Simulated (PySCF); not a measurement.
C$_{5}$H$_{6}$O$_{3}$Si (SMILES O=C(O)c1coc([SiH3])c1)

```xyz
15

O     2.6575    1.3350   -1.2271
C     2.4011    0.4146   -0.4929
O     3.3602   -0.3623    0.0449
C     1.0581    0.0101   -0.0846
C     0.6992   -1.0258    0.7426
O    -0.6213   -1.0781    0.8764
C    -1.1657   -0.0732    0.1375
Si   -3.0345    0.0939    0.1420
C    -0.1640    0.6243   -0.4734
H     4.2297   -0.0541   -0.2560
H     1.2934   -1.7516    1.2622
H    -3.3607    1.2285   -0.7181
H    -3.6160   -1.1473   -0.3714
H    -3.4792    0.3241    1.5172
H    -0.2623    1.4699   -1.1212
```

Geometry: GFN2-xTB.

The calculation used PBE0/pcSseg-1, SCF density, gas phase, non-relativistic in PySCF.

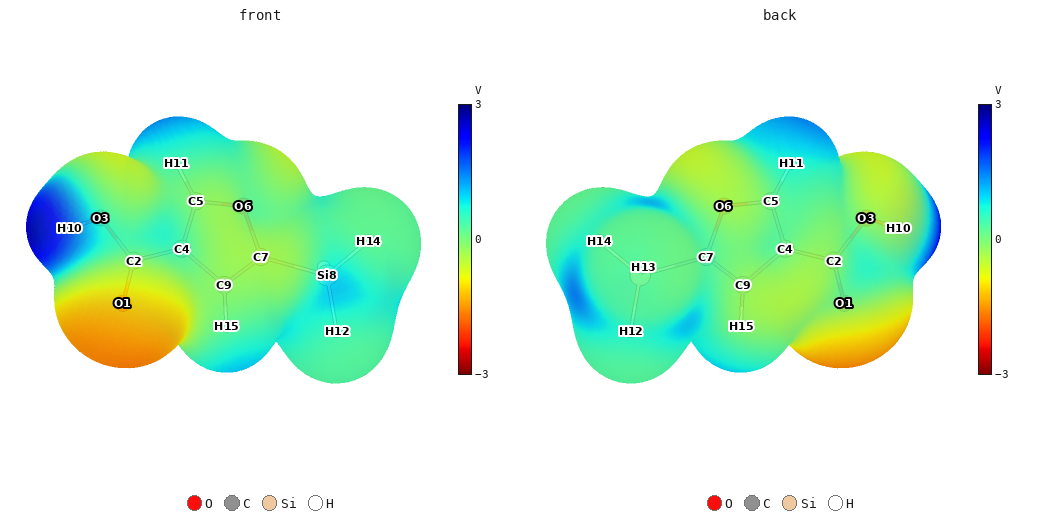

Figure 1. The molecular electrostatic potential painted on the density surface at 0.002 e/bohr³, seen from the front and from behind; red is negative and blue positive.

Q: Which sites attract a positive test charge, and which a negative one?

A: A positive charge is drawn to the negative regions and a negative charge to the positive ones. The most negative region (about −1.6 V, or −37 kcal/mol for a unit charge) lies over O1, the most positive (about +2.6 V, or +60 kcal/mol for a unit charge) over H10. O1 is a likely acceptor of a hydrogen bond.

Q: How polar is the molecule by this calculation?

A: Its dipole moment is 1.54 D.

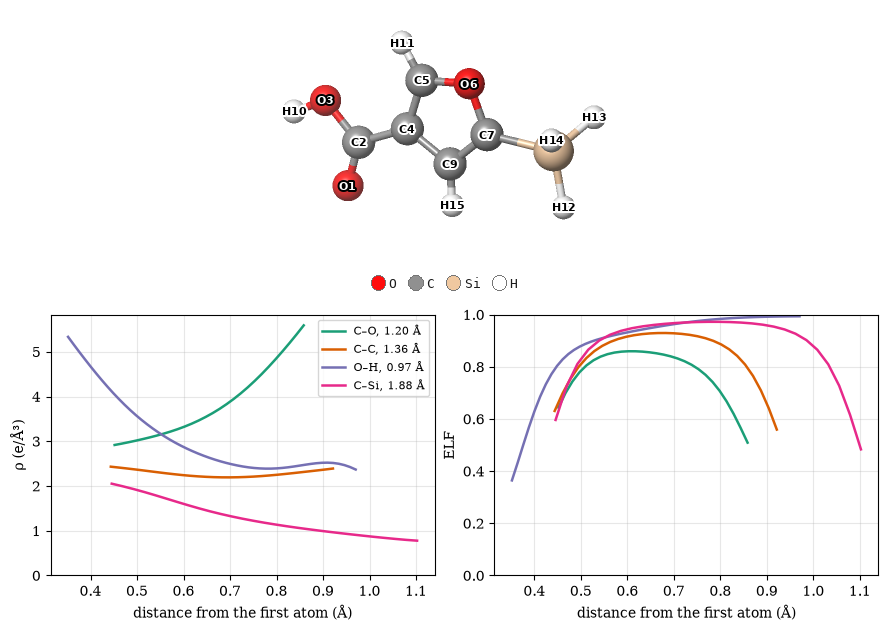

Figure 2. Electron density and electron localisation function along straight lines between neighbouring atoms. The curves leave out the atomic cores. The structure is drawn too.

Q: What can be read from the curves?

A: C–O (1.20 Å): ρ at the midpoint is about 3.3 e/Å³; the ELF peaks at about 0.85 between the atoms (a short, multiple covalent bond).
C–C (1.36 Å): ρ is about 2.2 e/Å³ halfway; the ELF peaks at about 0.95 between the atoms (localised, covalent bonding).
O–H (0.97 Å): ρ is about 3.7 e/Å³ halfway; the ELF climbs to about 1 towards the hydrogen, as it does in any bond to H: an ordinary covalent bond to hydrogen.
C–Si (1.88 Å): ρ is about 0.95 e/Å³ halfway; the ELF peaks at about 1 between the atoms, as expected for localised, covalent bonding.

Run time: the PBE0/pcSseg-1 NMR shielding run behind this (15 atoms in its input) took 70 s of wall time on one thread of Intel Xeon at 2.7 GHz, with a peak memory of 0.77 GiB. The host was shared, so the time is rough.
